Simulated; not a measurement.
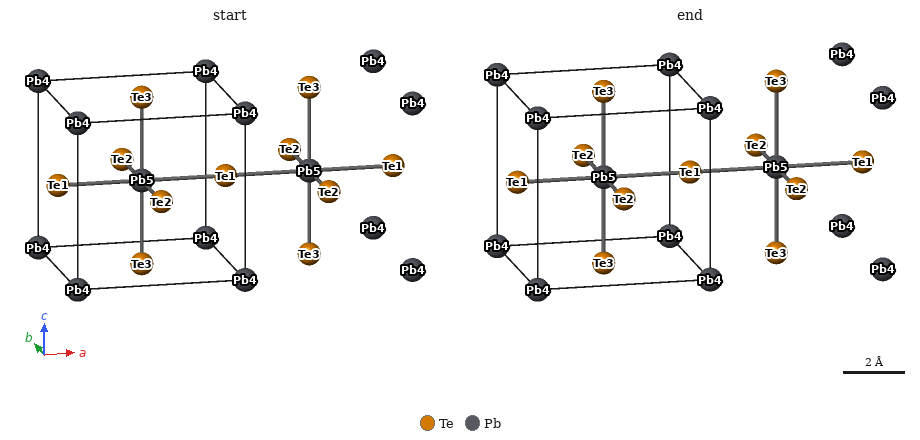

The structure of a crystal of Te$_{3}$Pb$_{2}$ (a generated structure, set up in Pm-3m) (coarse preliminary run) before (left) and after (right) a relaxation, at one scale.

Style: ball-and-stick. Shown: the cell of the calculation, repeated 2 × 1 × 1 with one cell outlined, slightly off an axis.

Theory: DFT PBE, scalar-relativistic, plane waves, PAW. Set-up: plane-wave cutoff 420 eV; k-point mesh 4 × 4 × 4; occupations gaussian; smearing width 0.1 eV; no spin polarisation; cell and atoms relaxed; force threshold 0.04 eV/Å; at most 70 steps.

### Describe what moved and what it gained.

The atoms keep their places relative to the cell (all moves are under 0.005 Å). The volume changes by +9.4 %, with a = b = c 5.672 → 5.844 Å (+3.0 %). Some distances before and after: Te1–Pb5 2.836 → 2.922 Å. The space group stays Pm-3m (No. 221). The energy falls by 36.1 meV per atom in 1 accepted move (2 points after the start). All forces vanish by symmetry, so only the cell relaxes. The pressure goes from 3.54 to 0.10 GPa. At 1 point the geometry stayed and the basis and grid were re-selected for the new cell (energy shift of 0.4 meV per atom at most each time).

Run time: the PBE cell relaxation behind this (5 atoms in its input) took 9.1 s of wall time on one thread of Intel Xeon 6975P-C (Granite Rapids), with a peak memory of 0.51 GiB. Command: `dft run input.yaml --threads 1 --pin off --max-ram 2560MiB --backend cpu --events-out ev --progress --plain --runs-dir out`. The host was shared, so the time is rough. The program was a development build.
